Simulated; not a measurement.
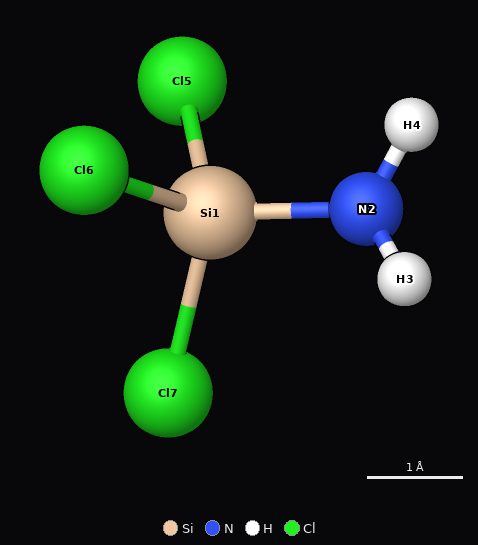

Fig. 1: The starting structure (ball-and-stick view, seen at a tilt; atoms are numbered from 1 in the order of the input). Bond lengths as drawn: Cl–Si 2.05 to 2.07 Å, H–N 1.01 Å and N–Si 1.70 Å.

Run report: SiNH$_{2}$Cl$_{3}$, molecular dynamics (part 1 of 2)

SiNH$_{2}$Cl$_{3}$, computed with RKS B3LYP-D4/6-31G*.

It belongs to a series of runs on one base structure; here: dynamics from the start. Figures and captions count atoms from 1; the log counts them from 0 in places.

The input
```yaml
crystal:
  periodic: [false, false, false]
  atoms:
    - { symbol: Si, position_ang: [0.004506, -0.011026, 0.059466] }
    - { symbol: "N", position_ang: [0.06625, -0.12423, 1.752193] }
    - { symbol: H, position_ang: [-0.767165, -0.348217, 2.282375] }
    - { symbol: H, position_ang: [0.724535, 0.437154, 2.278752] }
    - { symbol: Cl, position_ang: [1.934288, -0.006631, -0.64358] }
    - { symbol: Cl, position_ang: [-0.919068, 1.682571, -0.685952] }
    - { symbol: Cl, position_ang: [-1.041148, -1.62962, -0.651154] }
basis:
  gaussian: { orbitals: "6-31G*" }
hamiltonian:
  xc: b3lyp
  dispersion: d4
md:
  timestep: 0.5
  n_steps: 150
  ensemble: nvt_langevin
  temperature: 1500.0
  initial_velocities: maxwell_boltzmann
  seed: 698281
  friction: 0.01
  temperature_schedule:
    - { n_steps: 37, end_temperature: 1500.0 }
    - { n_steps: 113, end_temperature: 3000.0 }
```

Hardware: 1 thread of Arm Neoverse V1, 24 GiB of memory available, shared host.

Launch command:
```bash
dft run input.yaml --threads 1 --pin off --max-ram 2048MiB --backend cpu --events-out ev --progress --plain --runs-dir out
```

What the program printed
```
Engine: dft, aarch64-unknown-linux-gnu
Functional definition: B3LYP
  parameter a0 = 0.2
  parameter ax = 0.72
  parameter ac = 0.81
  exchange = (1 - a0 - ax)*slater_x + ax*b88_x + a0*exact_x
  correlation = (1 - ac)*vwn_rpa_c + ac*lyp_c
971 factors; integrals over basis functions are off by at most 3.6e-4 eV
mean field evaluation 1: about -46967.0023 eV, gradient 5.4e1 eV
mean field evaluation 2: about -46958.6527 eV, gradient 7.9e1 eV
mean field evaluation 4: about -46972.7447 eV, gradient 2.6e0 eV
mean field evaluation 8: about -46972.7823 eV, gradient 2.5e-2 eV
mean field -46972.78226552 eV, -1726.2179089626 hartree, gradient 5.4e-5 eV, S^2 0.000000; 0 other end points of the search recorded, 0 dependent functions left out
the calculation of the forces begins
reference -46972.78251017 eV, -1726.2179179530 hartree; 37, 37 occupied and 58, 58 virtual orbitals, 971 factors
md step     0: t =     0.00 fs  T =  1285.7 K (target 1500.0 K)  F+E_penalty+E_count = -46973.22674309 eV  E_kin = 1.163340 eV  (24 SCF iters)
these checks for a lower state are left out or cut short: starts, cluster_reference, orbital_swaps, neighbouring_geometries, increment
971 factors; integrals over basis functions are off by at most 3.3e-4 eV
mean field evaluation 16: about -46972.7244 eV, gradient 1.1e-2 eV
mean field -46972.74451982 eV, -1726.2165218335 hartree, gradient 6.3e-6 eV, S^2 0.000000; 0 other end points of the search recorded, 0 dependent functions left out
the calculation of the forces begins
reference -46972.74476402 eV, -1726.2165308077 hartree; 37, 37 occupied and 58, 58 virtual orbitals, 971 factors
md step     1: t =     0.50 fs  T =  1290.8 K (target 1500.0 K)  F+E_penalty+E_count = -46973.18991061 eV  E_kin = 1.167919 eV  (28 SCF iters, 3 dispersion substeps)
[... from here on the SCF iterations and repeated set-up lines of each step are left out, up to the last step ...]
md step     2: t =     1.00 fs  T =  1225.1 K (target 1500.0 K)  F+E_penalty+E_count = -46973.08260460 eV  E_kin = 1.108512 eV  (28 SCF iters, 3 dispersion substeps)
md step     3: t =     1.50 fs  T =  1137.1 K (target 1500.0 K)  F+E_penalty+E_count = -46972.95057203 eV  E_kin = 1.028889 eV  (28 SCF iters, 3 dispersion substeps)
md step     4: t =     2.00 fs  T =  1124.9 K (target 1500.0 K)  F+E_penalty+E_count = -46972.87338534 eV  E_kin = 1.017796 eV  (28 SCF iters, 3 dispersion substeps)
md step     5: t =     2.50 fs  T =  1189.7 K (target 1500.0 K)  F+E_penalty+E_count = -46972.89320232 eV  E_kin = 1.076448 eV  (28 SCF iters, 3 dispersion substeps)
md step     6: t =     3.00 fs  T =  1308.5 K (target 1500.0 K)  F+E_penalty+E_count = -46972.98721473 eV  E_kin = 1.183952 eV  (28 SCF iters, 3 dispersion substeps)
md step     7: t =     3.50 fs  T =  1360.8 K (target 1500.0 K)  F+E_penalty+E_count = -46973.07510256 eV  E_kin = 1.231285 eV  (28 SCF iters, 3 dispersion substeps)
md step     8: t =     4.00 fs  T =  1297.5 K (target 1500.0 K)  F+E_penalty+E_count = -46973.09178150 eV  E_kin = 1.174042 eV  (28 SCF iters, 3 dispersion substeps)
md step     9: t =     4.50 fs  T =  1261.8 K (target 1500.0 K)  F+E_penalty+E_count = -46973.03407199 eV  E_kin = 1.141729 eV  (28 SCF iters, 3 dispersion substeps)
md step    10: t =     5.00 fs  T =  1073.6 K (target 1500.0 K)  F+E_penalty+E_count = -46972.92920662 eV  E_kin = 0.971378 eV  (28 SCF iters, 3 dispersion substeps)
md step    11: t =     5.50 fs  T =   963.4 K (target 1500.0 K)  F+E_penalty+E_count = -46972.81473285 eV  E_kin = 0.871710 eV  (28 SCF iters, 3 dispersion substeps)
md step    12: t =     6.00 fs  T =   838.5 K (target 1500.0 K)  F+E_penalty+E_count = -46972.71157224 eV  E_kin = 0.758675 eV  (28 SCF iters, 3 dispersion substeps)
md step    13: t =     6.50 fs  T =   721.2 K (target 1500.0 K)  F+E_penalty+E_count = -46972.63399979 eV  E_kin = 0.652587 eV  (28 SCF iters, 3 dispersion substeps)
md step    14: t =     7.00 fs  T =   704.2 K (target 1500.0 K)  F+E_penalty+E_count = -46972.59133242 eV  E_kin = 0.637206 eV  (23 SCF iters, 3 dispersion substeps)
md step    15: t =     7.50 fs  T =   691.4 K (target 1500.0 K)  F+E_penalty+E_count = -46972.58721020 eV  E_kin = 0.625630 eV  (23 SCF iters, 3 dispersion substeps)
md step    16: t =     8.00 fs  T =   796.9 K (target 1500.0 K)  F+E_penalty+E_count = -46972.62659081 eV  E_kin = 0.721025 eV  (29 SCF iters, 3 dispersion substeps)
md step    17: t =     8.50 fs  T =   871.9 K (target 1500.0 K)  F+E_penalty+E_count = -46972.69583530 eV  E_kin = 0.788901 eV  (27 SCF iters, 3 dispersion substeps)
md step    18: t =     9.00 fs  T =   854.9 K (target 1500.0 K)  F+E_penalty+E_count = -46972.77420808 eV  E_kin = 0.773570 eV  (28 SCF iters, 3 dispersion substeps)
md step    19: t =     9.50 fs  T =  1006.4 K (target 1500.0 K)  F+E_penalty+E_count = -46972.84528866 eV  E_kin = 0.910644 eV  (28 SCF iters, 3 dispersion substeps)
md step    20: t =    10.00 fs  T =  1142.6 K (target 1500.0 K)  F+E_penalty+E_count = -46972.88287395 eV  E_kin = 1.033866 eV  (28 SCF iters, 3 dispersion substeps)
md step    21: t =    10.50 fs  T =  1109.2 K (target 1500.0 K)  F+E_penalty+E_count = -46972.85861818 eV  E_kin = 1.003603 eV  (28 SCF iters, 3 dispersion substeps)
md step    22: t =    11.00 fs  T =  1125.7 K (target 1500.0 K)  F+E_penalty+E_count = -46972.76156472 eV  E_kin = 1.018524 eV  (28 SCF iters, 3 dispersion substeps)
md step    23: t =    11.50 fs  T =   931.7 K (target 1500.0 K)  F+E_penalty+E_count = -46972.64000656 eV  E_kin = 0.842984 eV  (28 SCF iters, 3 dispersion substeps)
md step    24: t =    12.00 fs  T =   934.6 K (target 1500.0 K)  F+E_penalty+E_count = -46972.58761241 eV  E_kin = 0.845626 eV  (29 SCF iters, 3 dispersion substeps)
md step    25: t =    12.50 fs  T =   993.5 K (target 1500.0 K)  F+E_penalty+E_count = -46972.64763634 eV  E_kin = 0.898927 eV  (28 SCF iters, 3 dispersion substeps)
md step    26: t =    13.00 fs  T =  1066.3 K (target 1500.0 K)  F+E_penalty+E_count = -46972.77171489 eV  E_kin = 0.964767 eV  (28 SCF iters, 3 dispersion substeps)
md step    27: t =    13.50 fs  T =  1176.6 K (target 1500.0 K)  F+E_penalty+E_count = -46972.87270585 eV  E_kin = 1.064635 eV  (28 SCF iters, 3 dispersion substeps)
md step    28: t =    14.00 fs  T =  1270.1 K (target 1500.0 K)  F+E_penalty+E_count = -46972.90873804 eV  E_kin = 1.149218 eV  (28 SCF iters, 3 dispersion substeps)
md step    29: t =    14.50 fs  T =  1234.3 K (target 1500.0 K)  F+E_penalty+E_count = -46972.88379373 eV  E_kin = 1.116826 eV  (28 SCF iters, 3 dispersion substeps)
md step    30: t =    15.00 fs  T =  1298.9 K (target 1500.0 K)  F+E_penalty+E_count = -46972.81957287 eV  E_kin = 1.175292 eV  (28 SCF iters, 3 dispersion substeps)
md step    31: t =    15.50 fs  T =  1249.3 K (target 1500.0 K)  F+E_penalty+E_count = -46972.74069545 eV  E_kin = 1.130361 eV  (28 SCF iters, 3 dispersion substeps)
md step    32: t =    16.00 fs  T =  1205.6 K (target 1500.0 K)  F+E_penalty+E_count = -46972.67066337 eV  E_kin = 1.090812 eV  (28 SCF iters, 3 dispersion substeps)
md step    33: t =    16.50 fs  T =  1130.0 K (target 1500.0 K)  F+E_penalty+E_count = -46972.63382258 eV  E_kin = 1.022439 eV  (29 SCF iters, 3 dispersion substeps)
md step    34: t =    17.00 fs  T =  1056.2 K (target 1500.0 K)  F+E_penalty+E_count = -46972.63174235 eV  E_kin = 0.955636 eV  (29 SCF iters, 3 dispersion substeps)
md step    35: t =    17.50 fs  T =  1122.0 K (target 1500.0 K)  F+E_penalty+E_count = -46972.66149481 eV  E_kin = 1.015208 eV  (29 SCF iters, 3 dispersion substeps)
md step    36: t =    18.00 fs  T =  1210.7 K (target 1500.0 K)  F+E_penalty+E_count = -46972.72897433 eV  E_kin = 1.095494 eV  (28 SCF iters, 3 dispersion substeps)
md step    37: t =    18.50 fs  T =  1191.6 K (target 1500.0 K)  F+E_penalty+E_count = -46972.81807424 eV  E_kin = 1.078168 eV  (26 SCF iters, 3 dispersion substeps)
md step    38: t =    19.00 fs  T =  1334.7 K (target 1506.6 K)  F+E_penalty+E_count = -46972.89740858 eV  E_kin = 1.207643 eV  (28 SCF iters, 3 dispersion substeps)
md step    39: t =    19.50 fs  T =  1495.6 K (target 1519.9 K)  F+E_penalty+E_count = -46972.93566377 eV  E_kin = 1.353213 eV  (28 SCF iters, 3 dispersion substeps)
md step    40: t =    20.00 fs  T =  1587.7 K (target 1533.2 K)  F+E_penalty+E_count = -46972.90657533 eV  E_kin = 1.436558 eV  (28 SCF iters, 3 dispersion substeps)
md step    41: t =    20.50 fs  T =  1429.9 K (target 1546.5 K)  F+E_penalty+E_count = -46972.80626497 eV  E_kin = 1.293847 eV  (29 SCF iters, 3 dispersion substeps)
md step    42: t =    21.00 fs  T =  1293.8 K (target 1559.7 K)  F+E_penalty+E_count = -46972.68725357 eV  E_kin = 1.170684 eV  (28 SCF iters, 3 dispersion substeps)
md step    43: t =    21.50 fs  T =  1156.4 K (target 1573.0 K)  F+E_penalty+E_count = -46972.62143326 eV  E_kin = 1.046351 eV  (28 SCF iters, 3 dispersion substeps)
md step    44: t =    22.00 fs  T =  1234.8 K (target 1586.3 K)  F+E_penalty+E_count = -46972.65633187 eV  E_kin = 1.117285 eV  (29 SCF iters, 3 dispersion substeps)
md step    45: t =    22.50 fs  T =  1406.5 K (target 1599.6 K)  F+E_penalty+E_count = -46972.75748538 eV  E_kin = 1.272659 eV  (28 SCF iters, 3 dispersion substeps)
md step    46: t =    23.00 fs  T =  1445.3 K (target 1612.8 K)  F+E_penalty+E_count = -46972.83627526 eV  E_kin = 1.307736 eV  (28 SCF iters, 3 dispersion substeps)
md step    47: t =    23.50 fs  T =  1456.5 K (target 1626.1 K)  F+E_penalty+E_count = -46972.85612328 eV  E_kin = 1.317840 eV  (28 SCF iters, 3 dispersion substeps)
md step    48: t =    24.00 fs  T =  1482.1 K (target 1639.4 K)  F+E_penalty+E_count = -46972.83021273 eV  E_kin = 1.340999 eV  (28 SCF iters, 3 dispersion substeps)
md step    49: t =    24.50 fs  T =  1484.4 K (target 1652.7 K)  F+E_penalty+E_count = -46972.77656684 eV  E_kin = 1.343146 eV  (29 SCF iters, 3 dispersion substeps)
md step    50: t =    25.00 fs  T =  1281.6 K (target 1665.9 K)  F+E_penalty+E_count = -46972.71436567 eV  E_kin = 1.159660 eV  (28 SCF iters, 3 dispersion substeps)
md step    51: t =    25.50 fs  T =  1288.6 K (target 1679.2 K)  F+E_penalty+E_count = -46972.65957234 eV  E_kin = 1.165987 eV  (29 SCF iters, 3 dispersion substeps)
md step    52: t =    26.00 fs  T =  1314.5 K (target 1692.5 K)  F+E_penalty+E_count = -46972.62101320 eV  E_kin = 1.189408 eV  (29 SCF iters, 3 dispersion substeps)
md step    53: t =    26.50 fs  T =  1316.1 K (target 1705.8 K)  F+E_penalty+E_count = -46972.61390768 eV  E_kin = 1.190796 eV  (24 SCF iters, 3 dispersion substeps)
md step    54: t =    27.00 fs  T =  1363.2 K (target 1719.0 K)  F+E_penalty+E_count = -46972.63508722 eV  E_kin = 1.233439 eV  (29 SCF iters, 3 dispersion substeps)
md step    55: t =    27.50 fs  T =  1465.2 K (target 1732.3 K)  F+E_penalty+E_count = -46972.67326820 eV  E_kin = 1.325755 eV  (29 SCF iters, 3 dispersion substeps)
md step    56: t =    28.00 fs  T =  1553.2 K (target 1745.6 K)  F+E_penalty+E_count = -46972.72395559 eV  E_kin = 1.405398 eV  (26 SCF iters, 3 dispersion substeps)
md step    57: t =    28.50 fs  T =  1683.1 K (target 1758.8 K)  F+E_penalty+E_count = -46972.77212364 eV  E_kin = 1.522940 eV  (28 SCF iters, 3 dispersion substeps)
md step    58: t =    29.00 fs  T =  1673.9 K (target 1772.1 K)  F+E_penalty+E_count = -46972.79535764 eV  E_kin = 1.514598 eV  (28 SCF iters, 3 dispersion substeps)
md step    59: t =    29.50 fs  T =  1728.9 K (target 1785.4 K)  F+E_penalty+E_count = -46972.77355793 eV  E_kin = 1.564313 eV  (28 SCF iters, 3 dispersion substeps)
md step    60: t =    30.00 fs  T =  1609.9 K (target 1798.7 K)  F+E_penalty+E_count = -46972.69943981 eV  E_kin = 1.456678 eV  (28 SCF iters, 3 dispersion substeps)
md step    61: t =    30.50 fs  T =  1673.4 K (target 1811.9 K)  F+E_penalty+E_count = -46972.61021302 eV  E_kin = 1.514169 eV  (28 SCF iters, 3 dispersion substeps)
md step    62: t =    31.00 fs  T =  1642.9 K (target 1825.2 K)  F+E_penalty+E_count = -46972.56657777 eV  E_kin = 1.486531 eV  (28 SCF iters, 3 dispersion substeps)
md step    63: t =    31.50 fs  T =  1619.9 K (target 1838.5 K)  F+E_penalty+E_count = -46972.60093744 eV  E_kin = 1.465731 eV  (28 SCF iters, 3 dispersion substeps)
md step    64: t =    32.00 fs  T =  1750.3 K (target 1851.8 K)  F+E_penalty+E_count = -46972.68698744 eV  E_kin = 1.583675 eV  (28 SCF iters, 3 dispersion substeps)
md step    65: t =    32.50 fs  T =  1954.1 K (target 1865.0 K)  F+E_penalty+E_count = -46972.76643044 eV  E_kin = 1.768078 eV  (28 SCF iters, 3 dispersion substeps)
md step    66: t =    33.00 fs  T =  1975.2 K (target 1878.3 K)  F+E_penalty+E_count = -46972.79347869 eV  E_kin = 1.787246 eV  (28 SCF iters, 3 dispersion substeps)
md step    67: t =    33.50 fs  T =  1998.7 K (target 1891.6 K)  F+E_penalty+E_count = -46972.76563332 eV  E_kin = 1.808498 eV  (28 SCF iters, 3 dispersion substeps)
md step    68: t =    34.00 fs  T =  1913.3 K (target 1904.9 K)  F+E_penalty+E_count = -46972.70826202 eV  E_kin = 1.731199 eV  (28 SCF iters, 3 dispersion substeps)
md step    69: t =    34.50 fs  T =  1836.4 K (target 1918.1 K)  F+E_penalty+E_count = -46972.64566663 eV  E_kin = 1.661607 eV  (28 SCF iters, 3 dispersion substeps)
md step    70: t =    35.00 fs  T =  1810.6 K (target 1931.4 K)  F+E_penalty+E_count = -46972.59378525 eV  E_kin = 1.638281 eV  (28 SCF iters, 3 dispersion substeps)
md step    71: t =    35.50 fs  T =  1907.1 K (target 1944.7 K)  F+E_penalty+E_count = -46972.56537485 eV  E_kin = 1.725566 eV  (29 SCF iters, 3 dispersion substeps)
md step    72: t =    36.00 fs  T =  1754.2 K (target 1958.0 K)  F+E_penalty+E_count = -46972.56577150 eV  E_kin = 1.587211 eV  (28 SCF iters, 3 dispersion substeps)
md step    73: t =    36.50 fs  T =  1919.1 K (target 1971.2 K)  F+E_penalty+E_count = -46972.59881334 eV  E_kin = 1.736431 eV  (28 SCF iters, 3 dispersion substeps)
md step    74: t =    37.00 fs  T =  1999.8 K (target 1984.5 K)  F+E_penalty+E_count = -46972.65099629 eV  E_kin = 1.809416 eV  (28 SCF iters, 3 dispersion substeps)
md step    75: t =    37.50 fs  T =  2094.6 K (target 1997.8 K)  F+E_penalty+E_count = -46972.69916082 eV  E_kin = 1.895209 eV  (26 SCF iters, 3 dispersion substeps)
md step    76: t =    38.00 fs  T =  2171.9 K (target 2011.1 K)  F+E_penalty+E_count = -46972.72798946 eV  E_kin = 1.965145 eV  (28 SCF iters, 3 dispersion substeps)
md step    77: t =    38.50 fs  T =  2129.7 K (target 2024.3 K)  F+E_penalty+E_count = -46972.72628462 eV  E_kin = 1.926981 eV  (28 SCF iters, 3 dispersion substeps)
md step    78: t =    39.00 fs  T =  1927.0 K (target 2037.6 K)  F+E_penalty+E_count = -46972.68872094 eV  E_kin = 1.743575 eV  (28 SCF iters, 3 dispersion substeps)
md step    79: t =    39.50 fs  T =  2029.0 K (target 2050.9 K)  F+E_penalty+E_count = -46972.61670445 eV  E_kin = 1.835905 eV  (29 SCF iters, 3 dispersion substeps)
md step    80: t =    40.00 fs  T =  1908.8 K (target 2064.2 K)  F+E_penalty+E_count = -46972.51388149 eV  E_kin = 1.727081 eV  (29 SCF iters, 3 dispersion substeps)
md step    81: t =    40.50 fs  T =  1916.0 K (target 2077.4 K)  F+E_penalty+E_count = -46972.41288635 eV  E_kin = 1.733623 eV  (28 SCF iters, 3 dispersion substeps)
md step    82: t =    41.00 fs  T =  1713.2 K (target 2090.7 K)  F+E_penalty+E_count = -46972.34956493 eV  E_kin = 1.550134 eV  (29 SCF iters, 3 dispersion substeps)
md step    83: t =    41.50 fs  T =  1776.5 K (target 2104.0 K)  F+E_penalty+E_count = -46972.32834796 eV  E_kin = 1.607405 eV  (28 SCF iters, 3 dispersion substeps)
md step    84: t =    42.00 fs  T =  1691.0 K (target 2117.3 K)  F+E_penalty+E_count = -46972.33548653 eV  E_kin = 1.530092 eV  (28 SCF iters, 3 dispersion substeps)
md step    85: t =    42.50 fs  T =  1714.1 K (target 2130.5 K)  F+E_penalty+E_count = -46972.35164385 eV  E_kin = 1.550946 eV  (28 SCF iters, 3 dispersion substeps)
md step    86: t =    43.00 fs  T =  1785.6 K (target 2143.8 K)  F+E_penalty+E_count = -46972.34997386 eV  E_kin = 1.615633 eV  (28 SCF iters, 3 dispersion substeps)
md step    87: t =    43.50 fs  T =  1668.6 K (target 2157.1 K)  F+E_penalty+E_count = -46972.32509886 eV  E_kin = 1.509820 eV  (29 SCF iters, 3 dispersion substeps)
md step    88: t =    44.00 fs  T =  1645.9 K (target 2170.4 K)  F+E_penalty+E_count = -46972.28754593 eV  E_kin = 1.489264 eV  (28 SCF iters, 3 dispersion substeps)
md step    89: t =    44.50 fs  T =  1617.0 K (target 2183.6 K)  F+E_penalty+E_count = -46972.25467455 eV  E_kin = 1.463106 eV  (28 SCF iters, 3 dispersion substeps)
md step    90: t =    45.00 fs  T =  1515.2 K (target 2196.9 K)  F+E_penalty+E_count = -46972.24161177 eV  E_kin = 1.370971 eV  (29 SCF iters, 3 dispersion substeps)
md step    91: t =    45.50 fs  T =  1475.8 K (target 2210.2 K)  F+E_penalty+E_count = -46972.25701000 eV  E_kin = 1.335294 eV  (30 SCF iters, 3 dispersion substeps)
md step    92: t =    46.00 fs  T =  1624.7 K (target 2223.5 K)  F+E_penalty+E_count = -46972.30051617 eV  E_kin = 1.470044 eV  (29 SCF iters, 3 dispersion substeps)
md step    93: t =    46.50 fs  T =  1659.1 K (target 2236.7 K)  F+E_penalty+E_count = -46972.37147033 eV  E_kin = 1.501223 eV  (29 SCF iters, 3 dispersion substeps)
md step    94: t =    47.00 fs  T =  1728.0 K (target 2250.0 K)  F+E_penalty+E_count = -46972.45338097 eV  E_kin = 1.563488 eV  (27 SCF iters, 3 dispersion substeps)
md step    95: t =    47.50 fs  T =  1964.3 K (target 2263.3 K)  F+E_penalty+E_count = -46972.52227195 eV  E_kin = 1.777373 eV  (29 SCF iters, 3 dispersion substeps)
md step    96: t =    48.00 fs  T =  1979.7 K (target 2276.5 K)  F+E_penalty+E_count = -46972.55502675 eV  E_kin = 1.791306 eV  (28 SCF iters, 3 dispersion substeps)
md step    97: t =    48.50 fs  T =  1892.4 K (target 2289.8 K)  F+E_penalty+E_count = -46972.53915549 eV  E_kin = 1.712295 eV  (29 SCF iters, 3 dispersion substeps)
md step    98: t =    49.00 fs  T =  1757.5 K (target 2303.1 K)  F+E_penalty+E_count = -46972.49240119 eV  E_kin = 1.590258 eV  (29 SCF iters, 3 dispersion substeps)
md step    99: t =    49.50 fs  T =  1662.0 K (target 2316.4 K)  F+E_penalty+E_count = -46972.44976264 eV  E_kin = 1.503828 eV  (29 SCF iters, 3 dispersion substeps)
md step   100: t =    50.00 fs  T =  1587.0 K (target 2329.6 K)  F+E_penalty+E_count = -46972.44611644 eV  E_kin = 1.435933 eV  (28 SCF iters, 3 dispersion substeps)
md step   101: t =    50.50 fs  T =  1613.3 K (target 2342.9 K)  F+E_penalty+E_count = -46972.47996114 eV  E_kin = 1.459770 eV  (29 SCF iters, 3 dispersion substeps)
md step   102: t =    51.00 fs  T =  1659.6 K (target 2356.2 K)  F+E_penalty+E_count = -46972.51554574 eV  E_kin = 1.501678 eV  (28 SCF iters, 3 dispersion substeps)
md step   103: t =    51.50 fs  T =  1842.6 K (target 2369.5 K)  F+E_penalty+E_count = -46972.53514615 eV  E_kin = 1.667237 eV  (28 SCF iters, 3 dispersion substeps)
md step   104: t =    52.00 fs  T =  1830.0 K (target 2382.7 K)  F+E_penalty+E_count = -46972.53241446 eV  E_kin = 1.655776 eV  (29 SCF iters, 3 dispersion substeps)
md step   105: t =    52.50 fs  T =  1871.0 K (target 2396.0 K)  F+E_penalty+E_count = -46972.50931290 eV  E_kin = 1.692951 eV  (29 SCF iters, 3 dispersion substeps)
md step   106: t =    53.00 fs  T =  1753.5 K (target 2409.3 K)  F+E_penalty+E_count = -46972.47922431 eV  E_kin = 1.586578 eV  (29 SCF iters, 3 dispersion substeps)
md step   107: t =    53.50 fs  T =  1632.2 K (target 2422.6 K)  F+E_penalty+E_count = -46972.45916045 eV  E_kin = 1.476820 eV  (29 SCF iters, 3 dispersion substeps)
md step   108: t =    54.00 fs  T =  1692.8 K (target 2435.8 K)  F+E_penalty+E_count = -46972.46166754 eV  E_kin = 1.531658 eV  (29 SCF iters, 3 dispersion substeps)
md step   109: t =    54.50 fs  T =  1782.6 K (target 2449.1 K)  F+E_penalty+E_count = -46972.50249265 eV  E_kin = 1.612907 eV  (29 SCF iters, 3 dispersion substeps)
md step   110: t =    55.00 fs  T =  1949.6 K (target 2462.4 K)  F+E_penalty+E_count = -46972.57480214 eV  E_kin = 1.763999 eV  (29 SCF iters, 3 dispersion substeps)
```

Timing: the B3LYP-D4/6-31G* dynamics run behind this (7 atoms in its input) took 16 min (wall time) on one thread of Arm Neoverse V1. The machine was shared with other jobs. The program was a development build.
